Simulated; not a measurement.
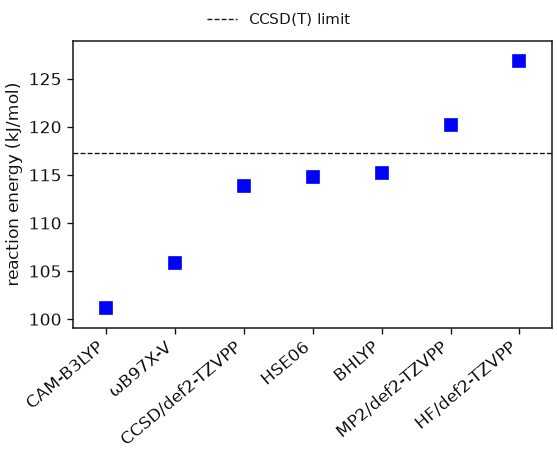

Electronic reaction energy of CdSiH₃OBr ([SiH3][O][Cd][Br]) + HF (F) → CdSiH₃OF ([F][Cd][O][SiH3]) + HBr (Br) (SMILES in brackets) at several levels (functionals in def2-TZVPP unless a basis is named), isolated molecules at PBE0-D4 triple-zeta geometries, minima by their frequencies, no zero-point or thermal terms. The line is frozen-core CCSD(T) at the basis limit (MP2 extrapolated from triple and quadruple zeta, plus CCSD(T) less MP2 in a smaller set). No dispersion term is added to CAM-B3LYP, HSE06 and BHLYP. The distance of CCSD/def2-TZVPP and MP2/def2-TZVPP to the limit includes basis error. Core potentials past Kr. The limit lies 4.8 kJ/mol from CCSD(T)/def2-TZVPP, so the line itself is uncertain by a part of that.

Question: Which level comes closest to the line (CCSD(T) limit), and which misses most?

Answer: Closest BHLYP (115.2 kJ/mol), against 117.3 kJ/mol; farthest CAM-B3LYP (101.2 kJ/mol).

Question: Give the values.

Answer:
| level | kJ/mol | less CCSD(T) limit |
| --- | --- | --- |
| CAM-B3LYP | 101.2 | −16.1 |
| ωB97X-V | 105.8 | −11.5 |
| CCSD/def2-TZVPP | 113.9 | −3.4 |
| HSE06 | 114.8 | −2.5 |
| BHLYP | 115.2 | −2.1 |
| MP2/def2-TZVPP | 120.2 | 2.8 |
| HF/def2-TZVPP | 126.9 | 9.5 |
| CCSD(T) limit | 117.3 | 0.0 |

Known limits of this run: no scalar relativity up to krypton; outer-core shells are correlated without core-valence functions, which makes the correlated values less sure; one conformer of each flexible molecule.
